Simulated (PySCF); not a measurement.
Input

```
{"job": {"xc": "KT2", "basis": "pcSseg-1", "solvent": "water", "kind": "nmr", "pop": true}, "charge": 0, "multiplicity": 1}
N     -1.922590     2.838163     0.286912
C     -1.614132     1.742789     0.146592
C     -1.208109     0.408346    -0.022877
C     -2.063296    -0.636642    -0.235863
S     -1.269898    -2.159595    -0.407752
C      0.256948    -1.386171    -0.189137
S      1.883352    -1.947768    -0.161370
C      2.427566    -0.322676     0.116392
C      1.427501     0.587253     0.182787
C      0.156566    -0.016043     0.006967
H     -3.132941    -0.593549    -0.302028
H      3.481385    -0.152579     0.213433
H      1.573261     1.638959     0.348215
```

Run with:

```sh
OMP_NUM_THREADS=1 python ens_run.py task.json out
```

Geometry: GFN2-xTB.

Theory: PySCF 2.14.0, KT2/pcSseg-1, SCF density, in a water solvent model, non-relativistic.

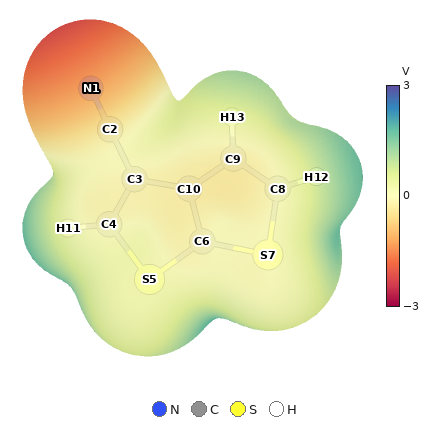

C7H3NS2 (SMILES N#Cc1csc2sccc12). The electrostatic potential painted on the density surface at 0.002 e/bohr³, seen at a tilt; the colour scale runs from red (negative) to blue (positive).

Question: Where is the surface potential most negative and most positive?

Answer: The most negative region (about −2.1 V, or −48 kcal/mol for a unit charge) lies over N1, the most positive (about +1.9 V, or +44 kcal/mol for a unit charge) over C4, S5 and S7. N1 is a likely acceptor of a hydrogen bond.

Question: What dipole moment does the calculation give?

Answer: Its dipole moment is 5.00 D.

The KT2/pcSseg-1 NMR shielding run behind this (13 atoms in its input) took 29 s on one thread of Intel Xeon Platinum 8581C, with a peak memory of 0.79 GiB. The host was shared with other jobs.
